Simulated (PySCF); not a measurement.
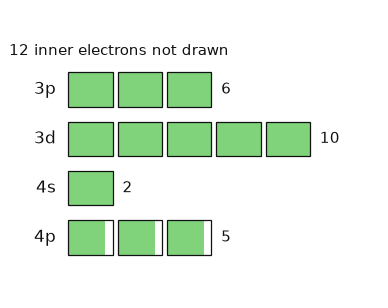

Figure 1. The outer shells of the nominal configuration: a box for each of the 2l + 1 orbitals, shaded by the share of the shell that is filled, with the electron count at the right.

Atomic calculation for Se⁻

System: Se⁻, configuration 1s2 2s2 2p6 3s2 3p6 3d10 4s2 4p5, multiplicity 2.
Method: unrestricted PBE, def2-QZVPPD, non-relativistic, point nucleus (PySCF).

Summary:

| quantity | value |
| --- | --- |
| outcome | converged; a filled orbital lies above zero |
| total energy | −2401.2568 hartree |
| kinetic energy | 2397.2344 hartree |
| ⟨S²⟩ | 0.754 |
| ⟨L²⟩ | 2.03 |
| SCF iterations | 7 |
| hardware | 1 CPU thread, shared host |
| CPU time | 0.99 s (integrals apart) |

Remarks:

The highest filled orbital (4p, 0.935 eV) lies above zero. That is common for anions, where the functional's self-interaction leaves the outer electrons unbound; only the finite basis holds them, so such levels depend on it.

Input file:
```python
from pyscf import gto, scf, dft, mp, cc
import basis_set_exchange as bse
mol = gto.M(atom="Se 0 0 0", charge=-1, spin=1, symmetry="D2h",
            basis=gto.basis.parse(bse.get_basis("def2-QZVPPD", elements=["Se"], fmt="nwchem")))
mf = dft.UKS(mol, xc="PBE")
mf.irrep_nelec = {'Ag': (6, 6), 'B1g': (1, 1), 'B2g': (1, 1), 'B3g': (1, 1), 'B1u': (3, 3), 'B2u': (3, 3), 'B3u': (3, 2)}
mf.kernel()
```

The script is an equivalent of what the driver set up; the driver started from orbitals of its own, so the log can be shorter than this script's would be, and it computed the properties (radii, ⟨L²⟩, response) afterwards. It held the occupations shell by shell, which the script's counts by irreducible representation don't always enforce.

Output (extracts):
```
damping factor = 0
level_shift factor = 0
DIIS = <class 'pyscf.scf.diis.CDIIS'>
diis_start_cycle = 1
diis_space = 10
diis_damp = 0
SCF conv_tol = 1e-09
SCF conv_tol_grad = None
number electrons alpha = 18  beta = 17
XC functionals = PBE
    J. P. Perdew, K. Burke, and M. Ernzerhof.,  Phys. Rev. Lett. 77, 3865 (1996)
    J. P. Perdew, K. Burke, and M. Ernzerhof.,  Phys. Rev. Lett. 78, 1396 (1997)
    J. P. Perdew, K. Burke, and M. Ernzerhof.,  Phys. Rev. Lett. 77, 3865 (1996)
    J. P. Perdew, K. Burke, and M. Ernzerhof.,  Phys. Rev. Lett. 78, 1396 (1997)
cycle= 1 E= -2401.25487279257  delta_E= -0.02  |g|= 0.154  |ddm|= 0.228
cycle= 2 E= -2401.25401349515  delta_E= 0.000859  |g|= 0.169  |ddm|= 0.0718
cycle= 3 E= -2401.2565857157  delta_E= -0.00257  |g|= 0.0168  |ddm|= 0.0582
cycle= 4 E= -2401.25674247633  delta_E= -0.000157  |g|= 0.00397  |ddm|= 0.0253
cycle= 5 E= -2401.25675704448  delta_E= -1.46e-05  |g|= 0.000195  |ddm|= 0.00614
cycle= 6 E= -2401.25675709409  delta_E= -4.96e-08  |g|= 2.68e-05  |ddm|= 0.00047
cycle= 7 E= -2401.25675709507  delta_E= -9.8e-10  |g|= 4.17e-06  |ddm|= 8.06e-05
converged SCF energy = -2401.25675709507  <S^2> = 0.7538218  2S+1 = 2.0038182
```

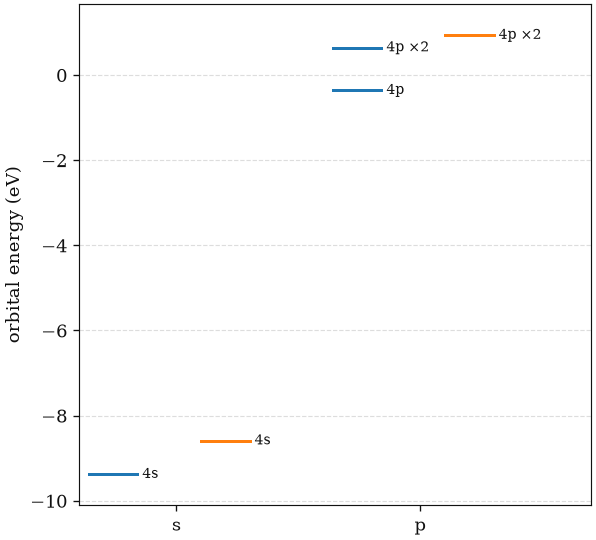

Figure 2. Orbital energies of the mean field, from the top down to −9.38 eV, by angular momentum, α spin at the left of each column and β at the right; ×n counts the orbitals under one label. The highest filled orbital is 4p β at 0.935 eV, the lowest empty one p β at 1.18 eV. A filled level above zero isn't a property of the atom (see the remarks).
